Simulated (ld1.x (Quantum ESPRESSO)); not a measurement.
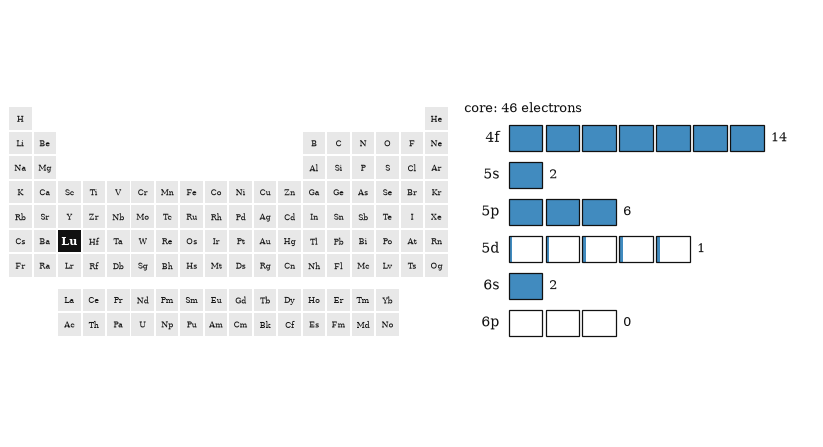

**Figure 1.** Left, the place of lutetium in the periodic table; right, the valence shells of the reference configuration: a box for each of the 2l + 1 orbitals, shaded by the share of the shell that is filled, with the electron count at the right.

# Pseudopotential generation: Lu (part 1 of 2)

- system: lutetium (Lu, Z = 71), core [Kr] 4d10, reference valence 4f14 5s2 5p6 5d1 6s2 6p0, valence charge 25.
- method: PAW potential, PBE, scalar-relativistic, made with ld1.x (Quantum ESPRESSO) 7.5

**Input file**
```
 &input
   title='Lu', zed=71., rel=1, dft='PBE', iswitch=3,
   config='[Xe] 4f14 5d1 6s2 6p0',
   nld=4, rlderiv=2.75, eminld=-6.0, emaxld=5.0, deld=0.02
 /
 &inputp
   pseudotype=3, lpaw=.true., tm=.true., lloc=-1, rcloc=1.95,
   nlcc=.true., new_core_ps=.true., rcore=1.00,
   which_augfun='PSQ', rmatch_augfun_nc=.true.,
   file_pseudopw='Lu.UPF', file_wfcaegen='ae.wfc', file_wfcncgen='nc.wfc', file_beta='beta', file_chi='chi', file_wfcusgen='us.wfc'
 /
8
5S  1  0   2.00   0.00  1.90  2.25  0.0
6S  2  0   2.00   0.00  1.90  2.25  0.0
5P  2  1   6.00   0.00  2.05  2.55  0.0
6P  3  1   0.00   0.00  2.05  2.55  0.0
5D  3  2   1.00   0.00  2.05  2.30  0.0
5D  3  2   0.00   0.50  2.05  2.30  0.0
4F  4  3  14.00   0.00  1.05  1.25  0.0
4F  4  3   0.00   4.20  1.05  1.25  0.0
 &test
   configts(1)='4f14 5s2 5p6 5d1 6s2 6p0'
 /
```

**Input of the test run**
```
 &input
   title='Lu', zed=71., rel=1, dft='PBE', iswitch=2,
   config='[Xe] 4f14 5d1 6s2 6p0'
 /
 &test
   file_pseudo='Lu.UPF', nconf=8,
   configts(1)='4f14 5s2 5p6 5d1 6s2 6p0',
   configts(2)='4f14 5s2 5p6 5d1 6s1 6p0',
   configts(3)='4f14 5s2 5p6 5d1 6s0 6p0',
   configts(4)='4f14 5s2 5p6 5d0 6s0 6p0',
   configts(5)='4f13 5s2 5p6 5d2 6s2 6p0',
   configts(6)='4f14 5s2 5p6 5d1 6s1 6p1',
   configts(7)='4f14 5s1 5p6 5d1 6s2 6p0',
   configts(8)='4f14 5s2 5p6 5d1 6s0 6p1'
 /
```

Hardware: 1 CPU thread, shared host.

Run as:
```bash
ld1.x < Lu.in > Lu.out
```

**The program's output**
```
     Program LD1 v.7.5
     --------------------------- All-electron run ----------------------------

     Lu
     scalar relativistic calculation

     atomic number is 71.00
     dft =PBE   lsd =0 sic =0 latt =0  beta=0.20 tr2=1.0E-14
     Exchange-correlation= PBE
                           (   1   4   3   4   0   0   0)
     mesh =1271 r(mesh) = 100.71756 a.u. xmin = -7.00 dx = 0.01250
     1 Ry =  13.60569312 eV, c = 137.03599908

     n l     nl                  e(Ry)          e(Ha)          e(eV)
     1 0     1S 1( 2.00)     -4648.5360     -2324.2680    -63246.5547
     2 0     2S 1( 2.00)      -791.2845      -395.6422    -10765.9736
     2 1     2P 1( 6.00)      -696.0548      -348.0274     -9470.3078
     3 0     3S 1( 2.00)      -179.3236       -89.6618     -2439.8215
     3 1     3P 1( 6.00)      -150.7516       -75.3758     -2051.0794
     4 0     4S 1( 2.00)       -35.6988       -17.8494      -485.7065
     4 1     4P 1( 6.00)       -26.3256       -13.1628      -358.1779
     3 2     3D 1(10.00)      -116.4756       -58.2378     -1584.7315
     5 0     5S 1( 2.00)        -4.4877        -2.2439       -61.0585
     5 1     5P 1( 6.00)        -2.3270        -1.1635       -31.6611
     4 2     4D 1(10.00)       -14.1055        -7.0527      -191.9148
     4 3     4F 1(14.00)        -0.7073        -0.3537        -9.6238
     5 2     5D 1( 1.00)        -0.1286        -0.0643        -1.7493
     6 0     6S 1( 2.00)        -0.3424        -0.1712        -4.6591
     6 1     6P 1( 0.00)        -0.0988        -0.0494        -1.3448

     final scf error:  8.3E-15 reached in  37 iterations

     Etot =  -29126.697660 Ry,  -14563.348830 Ha, -396288.910042 eV

     Ekin =   31830.985536 Ry,   15915.492768 Ha,  433082.621009 eV
     Encl =  -71781.075823 Ry,  -35890.537911 Ha, -976631.289685 eV
     Eh   =   11423.681959 Ry,    5711.840979 Ha,  155427.111063 eV
     Exc  =    -600.289331 Ry,    -300.144666 Ha,   -8167.352428 eV

     normalization and overlap integrals

     s(1S/1S) =  1.000000  <r> =   0.0193  <r2> =    0.0005  r(max) =   0.0121
     s(2S/2S) =  1.000000  <r> =   0.0818  <r2> =    0.0079  r(max) =   0.0689
     s(2P/2P) =  1.000000  <r> =   0.0729  <r2> =    0.0065  r(max) =   0.0564
     s(3S/3S) =  1.000000  <r> =   0.2126  <r2> =    0.0517  r(max) =   0.1969
     s(3P/3P) =  1.000000  <r> =   0.2123  <r2> =    0.0523  r(max) =   0.1920
     s(4S/4S) =  1.000000  <r> =   0.4779  <r2> =    0.2579  r(max) =   0.4437
     s(4P/4P) =  1.000000  <r> =   0.5078  <r2> =    0.2935  r(max) =   0.4664
     s(3D/3D) =  1.000000  <r> =   0.1925  <r2> =    0.0434  r(max) =   0.1572
     s(5S/5S) =  1.000000  <r> =   1.1711  <r2> =    1.5453  r(max) =   1.0380
     s(5P/5P) =  1.000000  <r> =   1.3946  <r2> =    2.2180  r(max) =   1.1910
     s(4D/4D) =  1.000000  <r> =   0.5475  <r2> =    0.3481  r(max) =   0.4782
     s(4F/4F) =  1.000000  <r> =   0.7246  <r2> =    0.7011  r(max) =   0.4664
     s(5D/5D) =  1.000000  <r> =   2.9304  <r2> =   11.0633  r(max) =   1.8447
     s(6S/6S) =  1.000000  <r> =   3.6444  <r2> =   15.1664  r(max) =   3.0797
     s(6P/6P) =  1.000000  <r> =   5.3952  <r2> =   33.9240  r(max) =   4.2623

     ------------------------ End of All-electron run ------------------------

     --------------------- Generating PAW atomic setup --------------------

      Generating local potential from pseudized AE potential:
      Matching radius rcloc =   1.9500

      Local pseudo, rcloc= 1.939 Estimated cut-off energy=     6.66 Ry

      Computing core charge for nlcc:

       r > 1.01 : true rho core
      Core charge pseudized with two Bessel functions
      Integrated core pseudo-charge :  11.25
      Wfc-us  5S rcutus= 2.253  Estimated cut-off energy=    11.33 Ry
      Wfc-us  6S rcutus= 2.253  Estimated cut-off energy=    23.11 Ry
      Wfc-us  5P rcutus= 2.553  Estimated cut-off energy=    13.38 Ry
      Wfc-us  6P rcutus= 2.553  Estimated cut-off energy=    25.13 Ry
      Wfc-us  5D rcutus= 2.310  Estimated cut-off energy=    21.09 Ry
      Wfc-us  5D rcutus= 2.310  Estimated cut-off energy=    23.30 Ry
      Wfc-us  4F rcutus= 1.237  Estimated cut-off energy=   104.48 Ry
      Wfc-us  4F rcutus= 1.237  Estimated cut-off energy=    90.70 Ry

     Required augmentation: PSQ   radius:    2.550000

     Q pseudized with Bessel functions
     Expected ecutrho=     534.2149 due to l1=  2   l2=  3

     Estimated PAW energy =-1079.837295 Ryd

     The PAW screened D coefficients
     1.35232     3.17373     0.00000     0.00000     0.00000     0.00000
     0.00000     0.00000
     3.17373     2.26454     0.00000     0.00000     0.00000     0.00000
     0.00000     0.00000
     0.00000     0.00000    -1.00846     0.66080     0.00000     0.00000
     0.00000     0.00000
     0.00000     0.00000     0.66080     0.33959     0.00000     0.00000
     0.00000     0.00000
     0.00000     0.00000     0.00000     0.00000    -0.01504    -0.00533
     0.00000     0.00000
     0.00000     0.00000     0.00000     0.00000    -0.00533     0.00640
     0.00000     0.00000
     0.00000     0.00000     0.00000     0.00000     0.00000     0.00000
    -4.52512     0.32921
     0.00000     0.00000     0.00000     0.00000     0.00000     0.00000
     0.32921     0.82458

     The PAW descreened D coefficients (US)
     2.71192     0.61873     0.00000     0.00000     0.00000     0.00000
     0.00000     0.00000
     0.61873    -1.28987     0.00000     0.00000     0.00000     0.00000
     0.00000     0.00000
     0.00000     0.00000     2.81591     0.00460     0.00000     0.00000
     0.00000     0.00000
     0.00000     0.00000     0.00460    -2.55697     0.00000     0.00000
     0.00000     0.00000
     0.00000     0.00000     0.00000     0.00000     0.44735     0.39391
     0.00000     0.00000
     0.00000     0.00000     0.00000     0.00000     0.39391     0.37068
     0.00000     0.00000
     0.00000     0.00000     0.00000     0.00000     0.00000     0.00000
     3.78226     5.21228
     0.00000     0.00000     0.00000     0.00000     0.00000     0.00000
     5.21228     3.61534

     ------------------- End of pseudopotential generation -------------------

     --------------------------- All-electron run ----------------------------

     Lu
     scalar relativistic calculation

     atomic number is 71.00
     dft = SLA  PW   PBX  PBC   lsd =0 sic =0 latt =0  beta=0.20 tr2=1.0E-14
     Exchange-correlation=  SLA  PW   PBX  PBC
                           (   1   4   3   4   0   0   0)
     mesh =1271 r(mesh) = 100.71756 a.u. xmin = -7.00 dx = 0.01250
     1 Ry =  13.60569312 eV, c = 137.03599908

     n l     nl                  e(Ry)          e(Ha)          e(eV)
     1 0     1S 1( 2.00)     -4648.5360     -2324.2680    -63246.5547
     2 0     2S 1( 2.00)      -791.2845      -395.6422    -10765.9736
     2 1     2P 1( 6.00)      -696.0548      -348.0274     -9470.3078
     3 0     3S 1( 2.00)      -179.3236       -89.6618     -2439.8215
     3 1     3P 1( 6.00)      -150.7516       -75.3758     -2051.0794
     4 0     4S 1( 2.00)       -35.6988       -17.8494      -485.7065
     4 1     4P 1( 6.00)       -26.3256       -13.1628      -358.1779
     3 2     3D 1(10.00)      -116.4756       -58.2378     -1584.7315
     5 0     5S 1( 2.00)        -4.4877        -2.2439       -61.0585
     5 1     5P 1( 6.00)        -2.3270        -1.1635       -31.6611
     4 2     4D 1(10.00)       -14.1055        -7.0527      -191.9148
     4 3     4F 1(14.00)        -0.7073        -0.3537        -9.6238
     5 2     5D 1( 1.00)        -0.1286        -0.0643        -1.7493
     6 0     6S 1( 2.00)        -0.3424        -0.1712        -4.6591
     6 1     6P 1( 0.00)        -0.0988        -0.0494        -1.3448

     final scf error:  8.3E-15 reached in  37 iterations

     Etot =  -29126.697660 Ry,  -14563.348830 Ha, -396288.910042 eV

     Ekin =   31830.985536 Ry,   15915.492768 Ha,  433082.621009 eV
     Encl =  -71781.075823 Ry,  -35890.537911 Ha, -976631.289685 eV
     Eh   =   11423.681959 Ry,    5711.840979 Ha,  155427.111063 eV
     Exc  =    -600.289331 Ry,    -300.144666 Ha,   -8167.352428 eV

     normalization and overlap integrals

     s(1S/1S) =  1.000000  <r> =   0.0193  <r2> =    0.0005  r(max) =   0.0121
     s(2S/2S) =  1.000000  <r> =   0.0818  <r2> =    0.0079  r(max) =   0.0689
     s(2P/2P) =  1.000000  <r> =   0.0729  <r2> =    0.0065  r(max) =   0.0564
     s(3S/3S) =  1.000000  <r> =   0.2126  <r2> =    0.0517  r(max) =   0.1969
     s(3P/3P) =  1.000000  <r> =   0.2123  <r2> =    0.0523  r(max) =   0.1920
     s(4S/4S) =  1.000000  <r> =   0.4779  <r2> =    0.2579  r(max) =   0.4437
     s(4P/4P) =  1.000000  <r> =   0.5078  <r2> =    0.2935  r(max) =   0.4664
     s(3D/3D) =  1.000000  <r> =   0.1925  <r2> =    0.0434  r(max) =   0.1572
     s(5S/5S) =  1.000000  <r> =   1.1711  <r2> =    1.5453  r(max) =   1.0380
     s(5P/5P) =  1.000000  <r> =   1.3946  <r2> =    2.2180  r(max) =   1.1910
     s(4D/4D) =  1.000000  <r> =   0.5475  <r2> =    0.3481  r(max) =   0.4782
     s(4F/4F) =  1.000000  <r> =   0.7246  <r2> =    0.7011  r(max) =   0.4664
     s(5D/5D) =  1.000000  <r> =   2.9304  <r2> =   11.0633  r(max) =   1.8447
     s(6S/6S) =  1.000000  <r> =   3.6444  <r2> =   15.1664  r(max) =   3.0797
     s(6P/6P) =  1.000000  <r> =   5.3952  <r2> =   33.9240  r(max) =   4.2623

     ------------------------ End of All-electron run ------------------------

     Computing logarithmic derivative in   2.73489
     Computing logarithmic derivative in   2.73489
     Computing the partial wave expansion
     R is outside the sphere for l=    0 j= 0.00
     R is outside the sphere for l=    0 j= 0.00
     R is outside the sphere for l=    1 j= 0.00
     R is outside the sphere for l=    1 j= 0.00
     R is outside the sphere for l=    2 j= 0.00
     R is outside the sphere for l=    2 j= 0.00
     R is outside the sphere for l=    3 j= 0.00
     R is outside the sphere for l=    3 j= 0.00

     ---------------------- Testing the pseudopotential ----------------------

     Lu
     scalar relativistic calculation

     atomic number is 71.00   valence charge is 25.00
     dft = SLA  PW   PBX  PBC   lsd =0 sic =0 latt =0  beta=0.20 tr2=1.0E-14
     mesh =1271 r(mesh) = 100.71756 xmin = -7.00 dx = 0.01250

     n l     nl             e AE (Ry)        e PS (Ry)    De AE-PS (Ry)
     4 3     4F   1(14.00)       -0.70733       -0.70730       -0.00004
     1 0     5S   1( 2.00)       -4.48772       -4.48769       -0.00003
     2 1     5P   1( 6.00)       -2.32704       -2.32702       -0.00002
     3 2     5D   1( 1.00)       -0.12857       -0.12856       -0.00001
     2 0     6S   1( 2.00)       -0.34244       -0.34243       -0.00000
     3 1     6P   1( 0.00)       -0.09884       -0.09884        0.00000

     eps = 4.9E-15  iter =  8

     Etot =  -29126.697660 Ry,  -14563.348830 Ha, -396288.910042 eV
     Etotps = -1079.837295 Ry,    -539.918648 Ha,  -14691.934860 eV

     Ekin =     984.116944 Ry,     492.058472 Ha,   13389.593132 eV
     Encl =   -1992.731390 Ry,    -996.365695 Ha,  -27112.491766 eV
     Ehrt =     529.066551 Ry,     264.533275 Ha,    7198.317130 eV
     Ecxc =    -600.289400 Ry,    -300.144700 Ha,   -8167.353356 eV
     (Ecc =     -30.569408 Ry,     -15.284704 Ha,    -415.917987 eV)

     ---------------------- End of pseudopotential test ----------------------
```

**Output of the test run (extracts)**
```
     ---------------------- Testing the pseudopotential ----------------------

     Lu
     scalar relativistic calculation

     atomic number is 71.00   valence charge is 25.00
     dft =SLA  PW   PBX  PBC   lsd =0 sic =0 latt =0  beta=0.20 tr2=1.0E-14
     mesh =1271 r(mesh) = 100.71756 xmin = -7.00 dx = 0.01250

     n l     nl             e AE (Ry)        e PS (Ry)    De AE-PS (Ry)
     4 3     4F   1(14.00)       -0.70733       -0.70730       -0.00004
     1 0     5S   1( 2.00)       -4.48772       -4.48769       -0.00003
     2 1     5P   1( 6.00)       -2.32704       -2.32702       -0.00002
     3 2     5D   1( 1.00)       -0.12857       -0.12856       -0.00001
     2 0     6S   1( 2.00)       -0.34244       -0.34243       -0.00000
     3 1     6P   1( 0.00)       -0.09884       -0.09884        0.00000

     eps = 4.7E-15  iter =  8

     Etot =  -29126.697660 Ry,  -14563.348830 Ha, -396288.910042 eV
     Etotps = -1079.837295 Ry,    -539.918648 Ha,  -14691.934860 eV

     Ekin =     984.116944 Ry,     492.058472 Ha,   13389.593133 eV
     Encl =   -1992.731390 Ry,    -996.365695 Ha,  -27112.491766 eV
     Ehrt =     529.066551 Ry,     264.533275 Ha,    7198.317130 eV
     Ecxc =    -600.289400 Ry,    -300.144700 Ha,   -8167.353356 eV
     (Ecc =     -30.569408 Ry,     -15.284704 Ha,    -415.917987 eV)

     ---------------------- End of pseudopotential test ----------------------
```

(Continued in part 2.) Outcome of the run: generated, but the overlap operator is not positive, so unusable.

Timing: the calculation behind this took 2.5 s on one thread (processor not recorded).
